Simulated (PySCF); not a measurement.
# 4-aminothiophenol: runs on many settings, part 2 of 2

PySCF 2.14.0. Atoms count from 0.

## (6) J couplings: X3LYP/LANL2DZ

What the job is given:

```
{"job": {"kind": "j", "xc": "X3LYP", "basis": "LANL2DZ", "grid": 0, "scf": {"max_cycle": 71}}, "charge": 0, "multiplicity": 1}
N     -2.592663     0.171146    -0.059853
C     -1.218859     0.039467    -0.056648
C     -0.397000     1.153679     0.115552
C      0.974012     1.016561     0.196380
C      1.552891    -0.240512     0.101432
S      3.309713    -0.468468     0.191009
C      0.746609    -1.357874    -0.073353
C     -0.622575    -1.219409    -0.150726
H     -2.955246     1.085818    -0.273775
H     -3.115040    -0.591300    -0.459706
H     -0.841281     2.135969     0.189079
H      1.592062     1.892908     0.332424
H      3.607565     0.817990     0.361035
H      1.198840    -2.334825    -0.150198
H     -1.243442    -2.093162    -0.284563
```

Method: X3LYP/LANL2DZ indirect spin-spin coupling, non-relativistic, gas phase.

The log of the run:

```text
final grid: 13544 points
cycle   1  E = -295.7726621036  dE =  1.453e+00  |g| = 1.601e+00  |ddm| = 5.991e+00
cycle   2  E = -289.0317100641  dE =  6.741e+00  |g| = 4.137e+00  |ddm| = 4.320e+01
cycle   3  E = -297.1903818218  dE = -8.159e+00  |g| = 9.265e-01  |ddm| = 4.189e+01
cycle   4  E = -297.3774056100  dE = -1.870e-01  |g| = 5.793e-01  |ddm| = 1.956e+00
cycle   5  E = -297.4756642163  dE = -9.826e-02  |g| = 2.313e-01  |ddm| = 9.028e-01
cycle   6  E = -297.4926363695  dE = -1.697e-02  |g| = 1.006e-01  |ddm| = 5.346e-01
cycle   7  E = -297.4965199915  dE = -3.884e-03  |g| = 2.828e-02  |ddm| = 2.805e-01
cycle   8  E = -297.4967113882  dE = -1.914e-04  |g| = 1.229e-02  |ddm| = 4.595e-02
cycle   9  E = -297.4967531013  dE = -4.171e-05  |g| = 3.293e-03  |ddm| = 2.234e-02
cycle  10  E = -297.4967560727  dE = -2.971e-06  |g| = 1.272e-03  |ddm| = 7.882e-03
cycle  11  E = -297.4967565821  dE = -5.094e-07  |g| = 1.943e-04  |ddm| = 2.015e-03
cycle  12  E = -297.4967565909  dE = -8.862e-09  |g| = 1.048e-04  |ddm| = 6.230e-04
cycle  13  E = -297.4967565938  dE = -2.923e-09  |g| = 1.683e-05  |ddm| = 1.582e-04
cycle  14  E = -297.4967565939  dE = -9.504e-11  |g| = 7.914e-06  |ddm| = 7.058e-05
converged SCF energy = -297.4967565939

Indirect spin-spin couplings (Hz)
  i      j    bonds     total        FC       PSO       DSO        SD
  0 N    1 C    1    -20.829   -22.765     1.977    -0.110     0.069
  0 N    2 C    2     -3.316    -3.066     0.116     0.005    -0.371
  0 N    3 C    3     -1.069    -1.187    -0.060     0.031     0.146
  0 N    4 C    4     -1.187    -0.957     0.142     0.028    -0.400
  0 N    6 C    3     -1.111    -1.224    -0.064     0.032     0.145
  0 N    7 C    2     -3.303    -3.064     0.118     0.005    -0.362
  0 N    8 H    1    -92.410   -89.460    -2.267    -0.374    -0.310
  0 N    9 H    1    -92.288   -89.342    -2.264    -0.374    -0.308
  0 N   10 H    3     -2.282    -2.390     0.065    -0.011     0.053
  0 N   11 H    4     -0.362    -0.431    -0.071     0.132     0.008
  0 N   13 H    4     -0.380    -0.450    -0.072     0.133     0.008
  0 N   14 H    3     -2.225    -2.329     0.062    -0.011     0.053
  1 C    2 C    1     78.804    85.092    -6.595     0.308         -
  1 C    3 C    2     -2.855    -2.828    -0.044     0.017         -
  1 C    4 C    3      9.804     9.292     0.485     0.027         -
  1 C    6 C    2     -2.945    -2.924    -0.038     0.017         -
  1 C    7 C    1     78.523    84.768    -6.552     0.307         -
  1 C    8 H    2     -0.255     0.725    -0.578    -0.402         -
  1 C    9 H    2     -0.220     0.759    -0.577    -0.401         -
  1 C   10 H    2     -2.079    -0.834    -1.075    -0.170         -
  1 C   11 H    3      8.236     8.611     0.043    -0.418         -
  1 C   12 H    5     -0.333    -0.203     0.030    -0.160         -
  1 C   13 H    3      8.508     8.881     0.050    -0.422         -
  1 C   14 H    2     -1.739    -0.506    -1.063    -0.170         -
  2 C    3 C    1     76.930    83.769    -7.096     0.257         -
  2 C    4 C    2     -4.726    -4.732     0.006     0.001         -
  2 C    5 S    3     -0.019    -0.000    -0.001    -0.017         -
  2 C    6 C    3      8.095     7.838     0.249     0.008         -
  2 C    7 C    2     -2.386    -2.557     0.164     0.006         -
  2 C    8 H    3      2.837     3.169    -0.427     0.094         -
  2 C    9 H    3      7.300     7.821     0.059    -0.581         -
  2 C   10 H    1    178.904   177.371     0.438     1.096         -
  2 C   11 H    2     -0.995     0.362    -1.082    -0.275         -
  2 C   13 H    4     -2.601    -2.341     0.163    -0.422         -
  2 C   14 H    3      5.396     5.747     0.136    -0.487         -
  3 C    4 C    1     75.802    82.394    -6.853     0.261         -
  3 C    5 S    2     -0.053     0.000    -0.051    -0.001         -
  3 C    6 C    2     -3.717    -3.775     0.062    -0.004         -
  3 C    7 C    3      8.142     7.882     0.253     0.007         -
  3 C    8 H    4     -0.261    -0.104     0.103    -0.259         -
  3 C    9 H    4      1.051     1.333     0.112    -0.394         -
  3 C   10 H    2     -1.268     0.120    -1.112    -0.276         -
  3 C   11 H    1    183.477   182.169     0.256     1.052         -
  3 C   12 H    3      4.879     5.027    -0.354     0.206         -
  3 C   13 H    3      6.620     7.028     0.080    -0.488         -
  3 C   14 H    4     -2.284    -2.024     0.166    -0.425         -
  4 C    5 S    1      0.035    -0.001    -0.017     0.053         -
  4 C    6 C    1     78.304    84.903    -6.861     0.261         -
  4 C    7 C    2     -4.285    -4.282    -0.002    -0.000         -
  4 C    8 H    5     -0.283    -0.063     0.075    -0.295         -
  4 C    9 H    5     -0.286    -0.069     0.079    -0.296         -
  4 C   10 H    3      8.719     9.118     0.070    -0.469         -
  4 C   11 H    2     -2.474    -1.112    -1.089    -0.273         -
  4 C   12 H    2     -1.842    -2.059     0.003     0.214         -
  4 C   13 H    2     -2.877    -1.527    -1.085    -0.266         -
  4 C   14 H    3      8.823     9.225     0.067    -0.469         -
  5 S    6 C    2     -0.042    -0.000    -0.043     0.001         -
  5 S    7 C    3     -0.014    -0.000     0.003    -0.017         -
  5 S   11 H    3     -0.017    -0.000    -0.026     0.009         -
  5 S   12 H    1      0.271    -0.000     0.134     0.138         -
  5 S   13 H    3      0.014    -0.000    -0.010     0.024         -
  6 C    7 C    1     78.374    85.287    -7.170     0.257         -
  6 C    8 H    4      1.028     1.311     0.112    -0.395         -
  6 C    9 H    4     -0.272    -0.115     0.103    -0.260         -
  6 C   10 H    4     -2.233    -1.969     0.162    -0.426         -
  6 C   11 H    3      6.039     6.451     0.075    -0.487         -
  6 C   12 H    3      8.972     9.271    -0.073    -0.226         -
  6 C   13 H    1    184.013   182.756     0.223     1.034         -
  6 C   14 H    2     -1.089     0.329    -1.137    -0.281         -
  7 C    8 H    3      7.270     7.793     0.057    -0.580         -
  7 C    9 H    3      2.805     3.136    -0.425     0.094         -
  7 C   10 H    3      5.374     5.725     0.136    -0.487         -
  7 C   11 H    4     -2.530    -2.279     0.169    -0.420         -
  7 C   12 H    4      1.538     1.706     0.052    -0.220         -
  7 C   13 H    2     -0.944     0.431    -1.084    -0.291         -
  7 C   14 H    1    179.703   178.199     0.409     1.095         -
  8 H    9 H    2     -4.277    -1.407     2.207    -5.077         -
  8 H   10 H    4      0.956    -0.137    -0.650     1.743         -
  8 H   11 H    5     -0.527     0.062     0.282    -0.871         -
  8 H   12 H    7     -0.372     0.015     0.206    -0.594         -
  8 H   13 H    5     -0.613     0.446     0.467    -1.527         -
  8 H   14 H    4     -1.450     0.133     0.517    -2.100         -
  9 H   10 H    4     -1.433     0.153     0.515    -2.100         -
  9 H   11 H    5     -0.623     0.434     0.464    -1.521         -
  9 H   12 H    7     -0.518    -0.002     0.254    -0.770         -
  9 H   13 H    5     -0.535     0.061     0.288    -0.884         -
  9 H   14 H    4      0.959    -0.134    -0.647     1.740         -
 10 H   11 H    3      8.691     9.068    -0.187    -0.190         -
 10 H   12 H    5     -0.278     0.121     0.212    -0.610         -
 10 H   13 H    5     -0.535     0.764     0.532    -1.831         -
 10 H   14 H    4      0.543     1.918     0.567    -1.942         -
 11 H   12 H    4      0.531    -0.594    -0.666     1.792         -
 11 H   13 H    4      0.212     1.553     0.521    -1.861         -
 11 H   14 H    5     -0.556     0.739     0.529    -1.824         -
 12 H   14 H    5     -0.532     0.164     0.328    -1.025         -
 13 H   14 H    3      8.884     9.291    -0.168    -0.239         -
```

Wall time 7.1 s (1 thread of Arm Neoverse V2, shared host); peak memory 0.66 GiB.

The run ended normally, but its values are not to be used for the molecule: grid level 0 is too coarse; the basis LANL2DZ leaves the core to a potential or lacks core functions, which properties at the nuclei need. Its HOMO lies at -5.16 eV, against -6.59 eV in step 2 (CAM-B3LYP/6-311G**), a different level, so the two don't compare directly.

## (7) Run by run: NMR shifts

Isotropic shieldings (ppm) of some atoms, chosen among heavy atoms and hydrogens apart, means over like atoms, with basis size and wall time:

```csv
run,C1,C4,C3,C2,H8,H12,S5,functions,time
LDA/6-31G,65.3,76.5,77.7,89.8,29.82,30.32,550,90,12 s
PBE0/ANO-RCC-VDZP in acetone,43.3,69.9,62.2,76.8,27.78,27.74,617,151,31 s
PBE0/IGLO-II,41.3,61.0,58.1,72.2,28.94,28.75,517,231,24 s
```

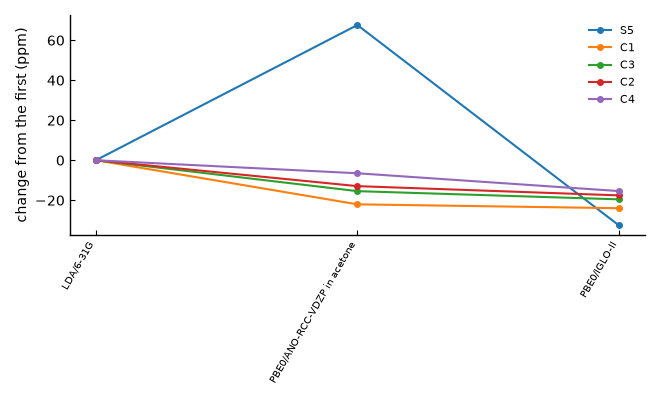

How five of the tabulated atoms move from run to run.

## (8) Summary of results

This closing draws on all 2 parts.

| quantity | value |
| --- | --- |
| largest coupling of the table (CAM-B3LYP/6-311G**) | 1J(C,H) C3–H11, 145.5 Hz |
| 13C shifts against TMS (LDA/6-31G, means over atoms taken as alike) | 133.0, 121.9, 120.7, 108.6 ppm |
| 1H shifts against TMS (LDA/6-31G, means over atoms taken as alike) | 6.72, 6.27, 2.70, 2.19 ppm |
| 15N shifts against NH3 (LDA/6-31G) | 67.9 ppm |
| shieldings of S (LDA/6-31G) | S5 549.5 ppm |
| range of the shielding of S5 | 517 to 617 ppm |
| property runs in this session | 5, of which 0 failed and 1 gave unsound results |

Single values in the summary come from the first run of each kind that ended normally (CAM-B3LYP/6-311G**; LDA/6-31G), which need not be the best level. Of the pairs tabulated at CAM-B3LYP/6-311G**, C3–H11 (mean over like pairs) couples most strongly (145.5 Hz; Fermi contact 144.1 Hz). At LDA/6-31G: Shielding is most anisotropic at S5 (span 402 ppm, paramagnetic term -506 ppm). NICS(1)zz of -19 ppm above the planar ring from C1 marks a diatropic (aromatic) ring current. Across the 3 runs the shielding of S5 moves most, between 517 (PBE0/IGLO-II) and 617 ppm (PBE0/ANO-RCC-VDZP in acetone). Couplings from bases without tight functions are rough.
